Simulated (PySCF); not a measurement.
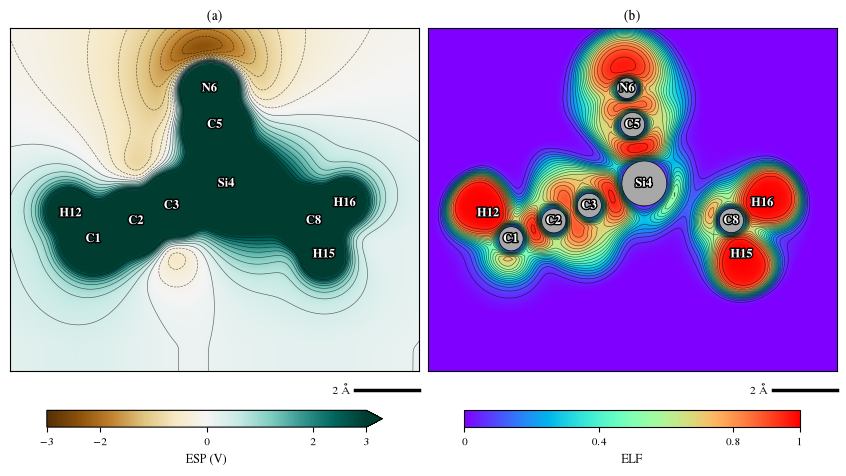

C$_{5}$H$_{9}$NSi$_{3}$ (SMILES CC#C[Si]1(C#N)[SiH2]C[SiH2]1). (a) molecular electrostatic potential; (b) electron localisation function on the plane of atoms H15, C8 and H16. Grey discs cover the atomic cores in the ELF map.

Geometry: GFN2-xTB.

These are results of PBE0/pcSseg-1, SCF density, gas phase, non-relativistic in PySCF, not measurements.

The calculation's input:

```
{"job": {"kind": "nmr", "xc": "PBE0", "basis": "pcSseg-1"}, "charge": 0, "multiplicity": 1}
C      3.963091    -0.021937    -1.039568
C      2.637308    -0.016348    -0.466119
C      1.534304    -0.013983     0.023294
Si    -0.172353    -0.006026     0.726933
C      0.211109    -0.028157     2.558393
N      0.403509    -0.041157     3.689377
Si    -1.822126    -1.523924     0.012244
C     -2.898736     0.029108    -0.403262
Si    -1.797246     1.554119     0.048205
H      4.069064    -0.860235    -1.728468
H      4.137878     0.907097    -1.582172
H      4.708286    -0.115099    -0.249750
H     -2.477148    -2.414106     0.975643
H     -1.537332    -2.324526    -1.184505
H     -3.201708     0.042723    -1.450235
H     -3.832225     0.031373     0.160097
H     -2.437362     2.434758     1.030326
H     -1.497073     2.372637    -1.132092
```

Command:

```sh
OMP_NUM_THREADS=1 python probes_run.py task.json out
```

> What do the fields say about this system?

- The section cuts through C, Si, N and H sites.
- C–N (1.15 Å): the ELF peaks at about 0.85 between the atoms (a short, multiple covalent bond).
- C–C (1.21 Å): the ELF peaks at about 0.85 between the atoms: a short, multiple covalent bond.
- C–Si (1.85 Å): the ELF peaks at about 0.95 between the atoms: a covalent bond.
- C–H (1.09 Å): the ELF climbs to about 1 towards the hydrogen, as it does in any bond to H; a covalent bond by its length.
- The ELF also peaks beside N6, away from the bonds: lone-pair regions.
- Outside the dense part of the molecule the potential is most negative (−2.4 V) near N6.

The PBE0/pcSseg-1 NMR shielding run behind this (18 atoms in its input) took 56 s of wall time on one thread of Arm Neoverse V2, with a peak memory of 1 GiB. The host was shared with other jobs.
